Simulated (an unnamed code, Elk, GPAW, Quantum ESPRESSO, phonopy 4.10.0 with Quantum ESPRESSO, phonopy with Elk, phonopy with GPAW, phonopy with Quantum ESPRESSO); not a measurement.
# Mg2B (Fm-3m): frozen phonons in the unit cell

Wanted: relaxed cell and Γ modes of Mg2B (Fm-3m), from more than one program.

Program: Quantum ESPRESSO 7.5. Level of theory: DFT LDA, plane waves, GBRV ultrasoft pseudopotentials (first level). Results are calculated unless marked as measured.

The structure was built from a prototype and need not be the compound's stable phase.

### 1. The structure

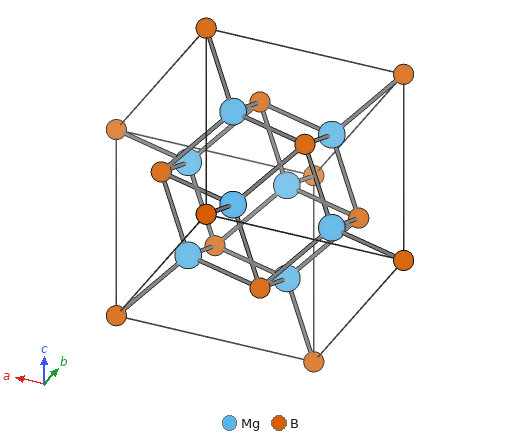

The cell as given, from a free direction (magnesium blue, boron orange). This picture shows the conventional cell, with its axes. Some periodic images of atoms are drawn too.

### 2. A probe with smearing

A cheap run with smearing and empty bands tells whether the crystal has a gap, which sets the smearing width and the k meshes later on.

This step: DFT LDA, scalar-relativistic, plane waves, PAW; PAW set soft_1 (unnamed code).

Contents of input.yaml:

```yaml
crystal:
  lattice:
    - [0.0, 3.02013, 3.02013]
    - [3.02013, 0.0, 3.02013]
    - [3.02013, 3.02013, 0.0]
  atoms:
    - { symbol: Mg, position: [0.25, 0.25, 0.25] }
    - { symbol: Mg, position: [0.75, 0.75, 0.75] }
    - { symbol: B, position: [0.0, 0.0, 0.0] }
kpoints:
  mp_grid: { grid: [6, 6, 6] }
hamiltonian:
  xc: lda
  pseudopotentials: { kind: paw, paw: { folder: soft_1 }, xc_functional: pbe }
scf:
  occupations: { method: gaussian, width: 0.1 }
output:
  forces: true
  stress: true
  eigenvalues: true
```

Started as:

```console
$ dft run input.yaml --threads 2 --pin off --max-ram 5120MiB --backend cpu --events-out ev --progress --plain --runs-dir out
```

Numbers of over 12 decimals in the logs are rounded to 6 here.

Log:

```text
Engine: dft, x86_64-unknown-linux-gnu
Pseudopotentials: kind: paw
Pseudopotential: Mg, paw, valence charge 10, recommended cutoff 420 eV (normal), soft_1/Mg.paw
Pseudopotential: B, paw, valence charge 3, recommended cutoff 420 eV (normal), soft_1/B.paw
Functional definition: SPW92
  exchange = slater_x
  correlation = pw_c
Crystal: 3 atoms, lattice volume = 55.094 Å³
Basis set: ecut = 420 eV, 1067 PW (Γ)
Bands: 16, of which v1, the nominal top of the filled ones, is band 12 counted from 1 (11 counted from 0)
Symmetry: 48 space group operations
Space group: Fm-3m (ITA 225), of the structure as read, at distance tolerance 3.8e-5 Å
k-points: 16 of 216
Non-local potential: Mg, projectors of the file, l = 0: 3, l = 1: 2, l = 2: 1
Non-local potential: B, projectors of the file, l = 0: 2, l = 1: 2, l = 2: 1
PAW form: soft (Blöchl's): semilocal exchange-correlation on the pseudo side does not see the compensation charge
[...]
E_ewald      = -1516.683542
  E_core_change = 0.346793  (= ΣΔE_core)
  E_smearing   = -0.012137  (= −TS)
  E_closure    = -0.000000  (closes the sum)
  Σ components = -3951.647569   (vs F -3951.647569, Δ=0.00e0)
--- Forces (eV/Å), atoms counted from 1 ---
  atom   1  Mg    -0.00000000     0.00000000    -0.00000000
  atom   2  Mg    -0.00000000     0.00000000    -0.00000000
  atom   3  B     -0.00000000     0.00000000     0.00000000
  max |Σ_I F_I| component: 4.39e-17 eV/Å
--- Stress (GPa, compression-positive) ---
       -9.161072      -0.000000      -0.000000
       -0.000000      -9.161072       0.000000
       -0.000000       0.000000      -9.161072
  P = ⅓ Tr σ = -9.1611 GPa (-91.611 kbar)
--- Band table (eV; the first three rows and the last of 16) ---
  k-point 0: bands = [... 8 lower, -3.1100, 5.7201, 5.7201, 5.7201, 7.5901, 9.4456, 9.4456, 9.4456]
  k-point 1: bands = [... 8 lower, -2.8245, 4.1928, 5.5315, 5.5315, 8.0995, 9.7614, 9.7761, 9.7761]
  k-point 2: bands = [... 8 lower, -2.0339, 2.0997, 5.2468, 5.2468, 7.8139, 9.4663, 9.4663, 10.6040]
  k-point 15: bands = [... 8 lower, -0.5860, 1.7768, 2.9056, 3.2516, 7.5458, 8.7415, 11.0463, 11.6223]
[key lines of the parts left out:]
SCF converged after 7 iterations
Free energy (F): -3951.647569 eV
Fermi energy:    4.753276 eV
```

Elapsed: 1.3 s, on 2 threads of AMD EPYC 7R13 (Zen 3), shared host; peak memory 0.3 GiB; 1.3 s of CPU time.

Worked out from the results:

| Quantity | Value |
| --- | --- |
| pressure | -9.161 GPa |
| volume per atom | 18.36 Å³ |
| gap on the k-mesh | 0 eV |

No gap opens on this mesh, so smearing is kept; the start stands at -9.2 GPa.

### 3. The level's own cell, Quantum ESPRESSO LDA

A level has its own equilibrium cell, which is sought here; levels that aren't relaxed below take the first one's cell. Plane waves with GBRV ultrasoft potentials: the basis doesn't move with the atoms and converges with the cutoff.

This step: DFT LDA, plane waves, GBRV ultrasoft pseudopotentials (Quantum ESPRESSO 7.5).

Contents of relax.py:

```python
import os
import numpy as np
from ase.io import read, write
from ase.calculators.espresso import Espresso, EspressoProfile
from ase.constraints import FixSymmetry
from ase.optimize import BFGS
from ase.filters import FrechetCellFilter

def calculator(label):
    return Espresso(profile=EspressoProfile(command='mpirun -n 2 pw.x -nk 2', pseudo_dir=os.path.abspath('pseudo')), directory=label,
                    pseudopotentials={'Mg': 'Mg.upf', 'B': 'B.upf'}, kpts=(12, 12, 12),
                    input_data=dict(ecutwfc=61.0, ecutrho=366.0, occupations='smearing', smearing='fd', degauss=0.00735, conv_thr=1e-10,
                                    mixing_beta=0.7, electron_maxstep=200, tprnfor=True, tstress=True))

atoms = read('POSCAR')
atoms.set_constraint(FixSymmetry(atoms, symprec=1e-3))
atoms.calc = calculator('relax')
opt = BFGS(FrechetCellFilter(atoms), trajectory='relax.traj')
if not opt.run(fmax=0.002, steps=80):
    raise RuntimeError('relaxation not converged')
print('cell', atoms.cell.cellpar().round(4), 'volume per atom', round(atoms.get_volume() / len(atoms), 4))
```

Contents of POSCAR:

```
Mg B 
 1.0000000000000000
     0.0000000000000000    3.0201300000000000    3.0201300000000000
     3.0201300000000000    0.0000000000000000    3.0201300000000000
     3.0201300000000000    3.0201300000000000    0.0000000000000000
 Mg  B  
   2   1
Direct
  0.2500000000000000  0.2500000000000000  0.2500000000000000
  0.7500000000000000  0.7500000000000000  0.7500000000000000
  0.0000000000000000  0.0000000000000000 -0.0000000000000000
```

Started as:

```console
$ python relax.py
```

Log:

```text
[clock times left out]
Step          Energy          fmax
BFGS:    0    -3488.657494        1.058446
BFGS:    1    -3488.703671        0.983469
BFGS:    2    -3488.942713        0.252910
BFGS:    3    -3488.955935        0.040299
BFGS:    4    -3488.956221        0.001312
cell [ 4.0244  4.0244  4.0244 60.     60.     60.    ] volume per atom 15.3632
```

The steps of the relaxation:

| step | energy less that of the first step (eV) | volume (Å³) |
| --- | --- | --- |
| 1 | 0.0000 | 55.09 |
| 2 | -0.0462 | 54.27 |
| 3 | -0.2852 | 44.50 |
| 4 | -0.2984 | 46.35 |
| 5 | -0.2987 | 46.09 |

| conventional cell, symmetrised | before | after | change |
| --- | --- | --- | --- |
| a (Å) | 6.040 | 5.691 | -5.8 % |
| b (Å) | 6.040 | 5.691 | -5.8 % |
| c (Å) | 6.040 | 5.691 | -5.8 % |
| volume (Å³/atom) | 18.36 | 15.36 | -16.3 % |

The relaxed structure:

```cif
data_structure
_symmetry_space_group_name_H-M 'P 1'
_symmetry_Int_Tables_number 1
_cell_length_a 4.0244
_cell_length_b 4.0244
_cell_length_c 4.0244
_cell_angle_alpha 60.000
_cell_angle_beta 60.000
_cell_angle_gamma 60.000
_cell_volume 46.09
loop_
_atom_site_label
_atom_site_type_symbol
_atom_site_fract_x
_atom_site_fract_y
_atom_site_fract_z
_atom_site_occupancy
Mg1 Mg 0.25000 0.25000 0.25000 1
Mg2 Mg 0.75000 0.75000 0.75000 1
B3 B 0.00000 0.00000 0.00000 1
```

Numbers from this step:

* volume per atom: 15.36 Å³

The cutoff is raised for this step, since the stress converges more slowly than the forces and a low one would shrink the cell.

### 4. Forces on displaced atoms, Quantum ESPRESSO LDA (own cell)

At the zone centre all cells move alike, so single atoms of the unit cell are moved, by 0.03 Å along the few directions that symmetry leaves unlike.

Contents of forces.py:

```python
import os
import numpy as np
from ase.io import read, write
from ase.calculators.espresso import Espresso, EspressoProfile
from glob import glob

def calculator(label):
    return Espresso(profile=EspressoProfile(command='mpirun -n 2 pw.x -nk 2', pseudo_dir=os.path.abspath('pseudo')), directory=label,
                    pseudopotentials={'Mg': 'Mg.upf', 'B': 'B.upf'}, kpts=(12, 12, 12),
                    input_data=dict(ecutwfc=45.0, ecutrho=270.0, occupations='smearing', smearing='fd', degauss=0.00735, conv_thr=1e-10,
                                    mixing_beta=0.7, electron_maxstep=200, tprnfor=True, tstress=False))

forces = []
for name in sorted(glob('POSCAR-*')):
    atoms = read(name, format='vasp')
    atoms.calc = calculator(name.replace('POSCAR', 'disp'))
    forces.append(atoms.get_forces())
    print(name, 'energy', round(atoms.get_potential_energy(), 6), 'eV  largest force', round(float(abs(forces[-1]).max()), 5), 'eV/A', flush=True)
np.save('forces.npy', np.array(forces))
```

Contents of POSCAR:

```
Mg B 
 1.0000000000000000
     0.0000000000000000    2.8457112000000011    2.8457112000000020
     2.8457112000000016    0.0000000000000000    2.8457112000000016
     2.8457112000000016    2.8457112000000016    0.0000000000000000
 Mg  B  
   2   1
Direct
  0.2500000000000000  0.2500000000000001  0.2500000000000000
  0.7500000000000001  0.7500000000000000  0.7499999999999999
  0.0000000000000000  0.0000000000000000  0.0000000000000000
```

Contents of displace.py:

```python
import phonopy
from phonopy.interface.calculator import read_crystal_structure, write_supercells_with_displacements

cell, info = read_crystal_structure('POSCAR', interface_mode='vasp')
ph = phonopy.Phonopy(cell, supercell_matrix=[1, 1, 1], primitive_matrix='P')
ph.generate_displacements(distance=0.03)
write_supercells_with_displacements('vasp', ph.supercell, ph.supercells_with_displacements)
ph.save('phonopy_disp.yaml')
print(len(ph.supercells_with_displacements), 'displaced supercells of', len(ph.supercell), 'atoms')
```

Started as:

```console
$ python displace.py
$ python forces.py
```

Log:

```text
POSCAR-001 energy -3488.944965 eV  largest force 0.11757 eV/A
POSCAR-002 energy -3488.945077 eV  largest force 0.11307 eV/A
```

The largest force component is 0.12 eV/Å. The forces are taken at 45 Ry, well under the cutoff of the relaxation, so they carry a larger basis error.

### 5. From forces to phonons, Quantum ESPRESSO LDA (own cell)

Forces over shifts give the constants, symmetry fills in the rest, and the drift of the forces is removed so that the acoustic modes vanish at Γ.

Contents of phonons.py:

```python
import numpy as np
import phonopy

ph = phonopy.load('phonopy_disp.yaml', produce_fc=False, is_nac=False)
f = np.load('forces.npy')
ph.forces = f - f.mean(axis=1, keepdims=True)
ph.produce_force_constants()
ph.symmetrize_force_constants()
ph.run_qpoints([[0, 0, 0]])
print('THz', np.round(ph.qpoints.frequencies[0], 3))
ph.set_irreps([0, 0, 0], degeneracy_tolerance=0.05)
ph.show_irreps()
```

Started as:

```console
$ python phonons.py
```

Log:

```text
THz [ 0.     0.     0.     9.2    9.2    9.2   12.138 12.138 12.138]

-------------------------------
  Irreducible representations
-------------------------------
q-point: [0. 0. 0.]
Point group: m-3m
Point group at q-point: m-3m

Original rotation matrices:

     1         2         3         4         5         6
 --------  --------  --------  --------  --------  --------
  1  0  0  -1  0  0   1  1  1  -1 -1 -1   0  1  0   0 -1  0
  0  1  0   0 -1  0   0  0 -1   0  0  1   1  0  0  -1  0  0
  0  0  1   0  0 -1  -1  0  0   1  0  0  -1 -1 -1   1  1  1

     7         8         9        10        11        12
 --------  --------  --------  --------  --------  --------
  0  0 -1   0  0  1  -1 -1 -1   1  1  1   0 -1  0   0  1  0
  1  1  1  -1 -1 -1   0  0  1   0  0 -1  -1  0  0   1  0  0
  0 -1  0   0  1  0   0  1  0   0 -1  0   0  0 -1   0  0  1

    13        14        15        16        17        18
 --------  --------  --------  --------  --------  --------
  0  0  1   0  0 -1  -1  0  0   1  0  0   0  0  1   0  0 -1
 -1 -1 -1   1  1  1   0 -1  0   0  1  0   1  0  0  -1  0  0
  1  0  0  -1  0  0   1  1  1  -1 -1 -1   0  1  0   0 -1  0

    19        20        21        22        23        24
 --------  --------  --------  --------  --------  --------
 -1  0  0   1  0  0  -1 -1 -1   1  1  1   0 -1  0   0  1  0
  1  1  1  -1 -1 -1   0  1  0   0 -1  0   0  0 -1   0  0  1
  0  0 -1   0  0  1   1  0  0  -1  0  0   1  1  1  -1 -1 -1

    25        26        27        28        29        30
 --------  --------  --------  --------  --------  --------
  0  1  0   0 -1  0   0  0 -1   0  0  1   1  0  0  -1  0  0
 -1 -1 -1   1  1  1   0 -1  0   0  1  0   0  0  1   0  0 -1
  0  0  1   0  0 -1  -1  0  0   1  0  0  -1 -1 -1   1  1  1

    31        32        33        34        35        36
 --------  --------  --------  --------  --------  --------
  1  1  1  -1 -1 -1   0  1  0   0 -1  0   0  0 -1   0  0  1
[...]
37        38        39        40        41        42
 --------  --------  --------  --------  --------  --------
[...]
43        44        45        46        47        48
 --------  --------  --------  --------  --------  --------
[...]
Transformation matrix:

 0.000  0.500  0.500
 0.500  0.000  0.500
 0.500  0.500  0.000

Rotation matrices after transformation matrix:

     E         i        C4        S4       C4^2       sgh
 --------  --------  --------  --------  --------  --------
[...]
C4        S4       C4^2       sgh       C2        sgd
 --------  --------  --------  --------  --------  --------
[...]
C4^2       sgh       C2        sgd       C3        S6
 --------  --------  --------  --------  --------  --------
[...]
C2        sgd       C3        S6        C4        S4
 --------  --------  --------  --------  --------  --------
[...]
C3        S6        C2        sgd       C3        S6
 --------  --------  --------  --------  --------  --------
[...]
C4        S4        C3        S6        C4        S4
 --------  --------  --------  --------  --------  --------
[...]
0  1  0   0 -1  0   0  0  1   0  0 -1   0  0  1   0  0 -1
  1  0  0  -1  0  0   1  0  0  -1  0  0   0 -1  0   0  1  0

    C3        S6        C2        sgd       C3        S6
 --------  --------  --------  --------  --------  --------
  0 -1  0   0  1  0  -1  0  0   1  0  0   0 -1  0   0  1  0
  0  0  1   0  0 -1   0  0  1   0  0 -1   0  0 -1   0  0  1
 -1  0  0   1  0  0   0  1  0   0 -1  0   1  0  0  -1  0  0

    C2        sgd       C3        S6        C4        S4
 --------  --------  --------  --------  --------  --------
 -1  0  0   1  0  0   0  1  0   0 -1  0   1  0  0  -1  0  0
  0  0 -1   0  0  1   0  0 -1   0  0  1   0  0 -1   0  0  1
  0 -1  0   0  1  0  -1  0  0   1  0  0   0  1  0   0 -1  0

Character table:

  1 (  -0.000): T1u
    ( 3,   0.0) ( 3, 180.0) ( 1,   0.0) ( 1, 180.0) ( 1, 180.0) ( 1,   0.0)
    ( 1,   0.0) ( 1, 180.0) ( 1, 180.0) ( 1,   0.0) ( 1, 180.0) ( 1,   0.0)
    ( 1, 180.0) ( 1,   0.0) ( 1, 180.0) ( 1,   0.0) ( 0,   0.0) ( 0,   0.0)
    ( 1, 180.0) ( 1,   0.0) ( 0,   0.0) ( 0,   0.0) ( 1,   0.0) ( 1, 180.0)
    ( 0,   0.0) ( 0,   0.0) ( 1, 180.0) ( 1,   0.0) ( 0,   0.0) ( 0,   0.0)
    ( 1,   0.0) ( 1, 180.0) ( 0,   0.0) ( 0,   0.0) ( 1,   0.0) ( 1, 180.0)
    ( 0,   0.0) ( 0,   0.0) ( 1, 180.0) ( 1,   0.0) ( 0,   0.0) ( 0,   0.0)
    ( 1, 180.0) ( 1,   0.0) ( 0,   0.0) ( 0,   0.0) ( 1,   0.0) ( 1, 180.0)

  4 (   9.200): T2g
    ( 3,   0.0) ( 3,   0.0) ( 1, 180.0) ( 1, 180.0) ( 1, 180.0) ( 1, 180.0)
    ( 1, 180.0) ( 1, 180.0) ( 1, 180.0) ( 1, 180.0) ( 1,   0.0) ( 1,   0.0)
    ( 1, 180.0) ( 1, 180.0) ( 1,   0.0) ( 1,   0.0) ( 0,   0.0) ( 0,   0.0)
    ( 1,   0.0) ( 1,   0.0) ( 0,   0.0) ( 0,   0.0) ( 1, 180.0) ( 1, 180.0)
    ( 0,   0.0) ( 0,   0.0) ( 1,   0.0) ( 1,   0.0) ( 0,   0.0) ( 0,   0.0)
    ( 1, 180.0) ( 1, 180.0) ( 0,   0.0) ( 0,   0.0) ( 1, 180.0) ( 1, 180.0)
    ( 0,   0.0) ( 0,   0.0) ( 1,   0.0) ( 1,   0.0) ( 0,   0.0) ( 0,   0.0)
    ( 1,   0.0) ( 1,   0.0) ( 0,   0.0) ( 0,   0.0) ( 1, 180.0) ( 1, 180.0)

  7 (  12.138): T1u
    ( 3,   0.0) ( 3, 180.0) ( 1,   0.0) ( 1, 180.0) ( 1, 180.0) ( 1,   0.0)
    ( 1,   0.0) ( 1, 180.0) ( 1, 180.0) ( 1,   0.0) ( 1, 180.0) ( 1,   0.0)
    ( 1, 180.0) ( 1,   0.0) ( 1, 180.0) ( 1,   0.0) ( 0,   0.0) ( 0,   0.0)
    ( 1, 180.0) ( 1,   0.0) ( 0,   0.0) ( 0,   0.0) ( 1,   0.0) ( 1, 180.0)
    ( 0,   0.0) ( 0,   0.0) ( 1, 180.0) ( 1,   0.0) ( 0,   0.0) ( 0,   0.0)
    ( 1,   0.0) ( 1, 180.0) ( 0,   0.0) ( 0,   0.0) ( 1,   0.0) ( 1, 180.0)
    ( 0,   0.0) ( 0,   0.0) ( 1, 180.0) ( 1,   0.0) ( 0,   0.0) ( 0,   0.0)
    ( 1, 180.0) ( 1,   0.0) ( 0,   0.0) ( 0,   0.0) ( 1,   0.0) ( 1, 180.0)
```

Worked out from the results:

- highest optical zone-centre mode (no LO-TO term): 404.9 cm⁻¹
- lowest optical zone-centre mode: 306.9 cm⁻¹

No LO-TO term; unit eigenvectors of the mass-weighted matrix. The modes at Γ (shares of kinetic energy by element, %):

| mode | frequency (cm⁻¹) | symmetry | Mg % | B % |
| --- | --- | --- | --- | --- |
| 1 | 0.0 | T1u | 82 | 18 |
| 2 | 0.0 | T1u | 82 | 18 |
| 3 | 0.0 | T1u | 82 | 18 |
| 4 | 306.9 | T2g | 100 | 0 |
| 5 | 306.9 | T2g | 100 | 0 |
| 6 | 306.9 | T2g | 100 | 0 |
| 7 | 404.9 | T1u | 18 | 82 |
| 8 | 404.9 | T1u | 18 | 82 |
| 9 | 404.9 | T1u | 18 | 82 |

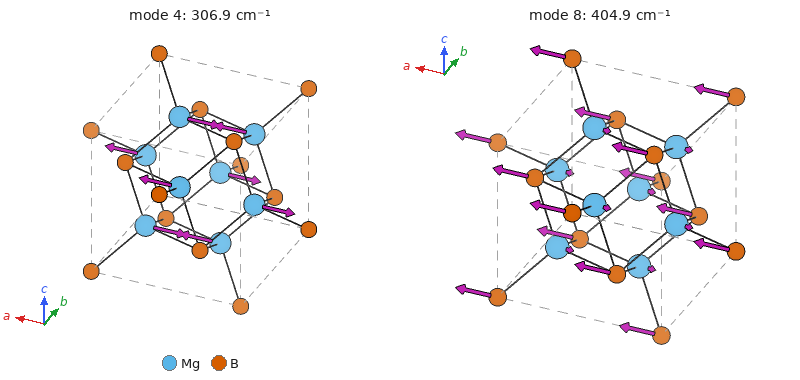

Displacement patterns of modes 4 and 8 at Γ; arrows are exaggerated. Some periodic images of atoms are drawn too.

The lowest optical mode at Γ lies at 307 cm⁻¹.

### 6. Displaced cells, GPAW LDA

Plane waves don't move with the atoms and converge with the cutoff; the PAW setups add fixed atomic parts.

This step: DFT LDA, scalar-relativistic, plane waves, GPAW PAW setups (GPAW 26.7.0).

Contents of forces.py:

```python
import os
import numpy as np
from ase.io import read, write
from gpaw import GPAW, PW, FermiDirac
from glob import glob
from ase.parallel import parprint, world

def calculator(label):
    return GPAW(mode=PW(650), xc='LDA', kpts={'size': (12, 12, 12), 'gamma': True}, occupations=FermiDirac(0.1),
                convergence={'forces': 1e-4, 'density': 1e-7}, maxiter=200, txt=label + '.txt')

forces = []
for name in sorted(glob('POSCAR-*')):
    atoms = read(name, format='vasp')
    atoms.calc = calculator(name.replace('POSCAR', 'disp'))
    forces.append(atoms.get_forces())
    parprint(name, 'energy', round(atoms.get_potential_energy(), 6), 'eV  largest force', round(float(abs(forces[-1]).max()), 5), 'eV/A', flush=True)
if world.rank == 0:
    np.save('forces.npy', np.array(forces))
```

POSCAR is that of step 4.

displace.py is that of step 4.

Started as:

```console
$ python displace.py
$ mpirun -n 2 gpaw python forces.py
```

Log:

```text
POSCAR-001 energy -10.223481 eV  largest force 0.11705 eV/A
POSCAR-002 energy -10.223568 eV  largest force 0.11246 eV/A
```

Worked out from the results:

| Item | Value |
| --- | --- |
| net force left over, by displaced cell | 0, 0 eV/Å |

The largest force component is 0.12 eV/Å.

(Part 1 of 2 ends here.)

[Host names and launcher messages were left out of these logs when they were recorded.]

[Logs are printed without paths, hosts, clocks, repeated set-up lines and the standing remarks that a program may print on its own settings, such as how far it seeks lower states.]

[Hosts, paths, dates, database ids (printed as entryN), source tags and the programs' standing remarks are cut or masked in the printed files.]
